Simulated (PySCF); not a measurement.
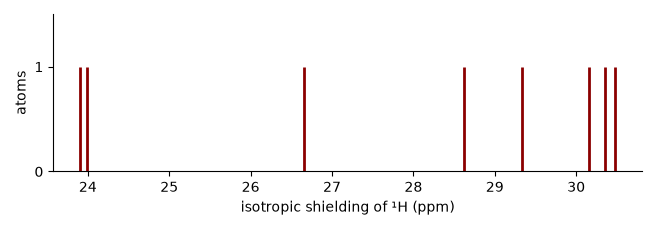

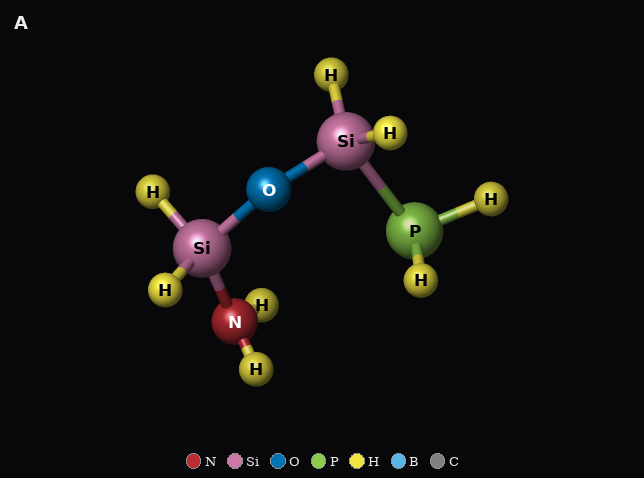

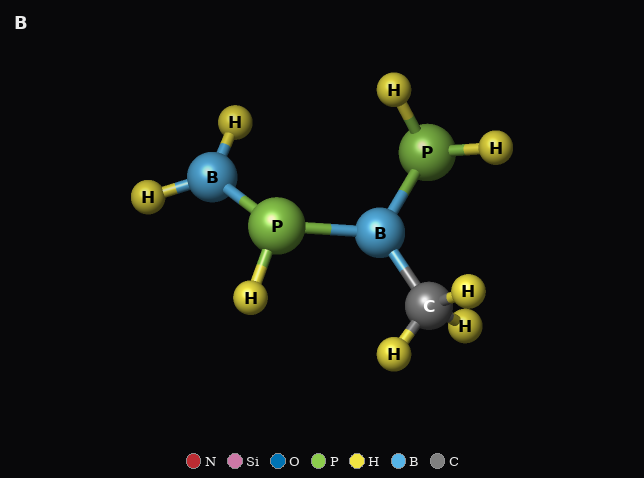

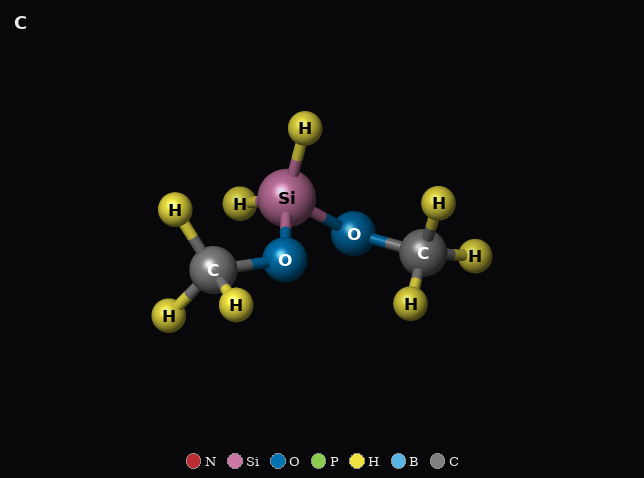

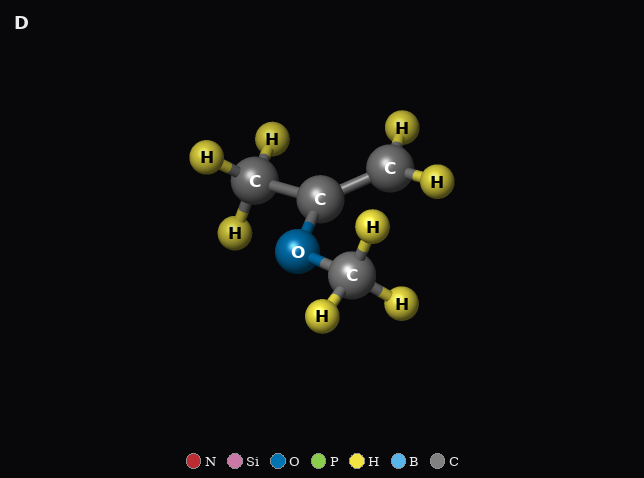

The sticks are computed shieldings of one of the molecules, for one fixed geometry (GFN2-xTB) with near-equal lines merged to their mean. Low shielding means a high chemical shift. Method: GIAO PBE0/pcSseg-1 NMR shielding, non-relativistic, gas phase (PySCF 2.14.0).

### Which molecule gives this pattern?

B, `BPB(C)P`. Its 8 H atoms give lines at 23.90, 24.00, 26.66, 28.63, 29.33, 30.15, 30.36, 30.48 ppm.

The geometry is semi-empirical. Around B, P such bond lengths and angles can be off by a tenth of an ångström or more and by several degrees, and values that hang on the shape move with them.

Timing: 4 timed runs behind this (PBE0/pcSseg-1 NMR shielding; inputs of 13 atoms) took 9.6 to 14 s of wall time each, on one thread (processor not recorded).
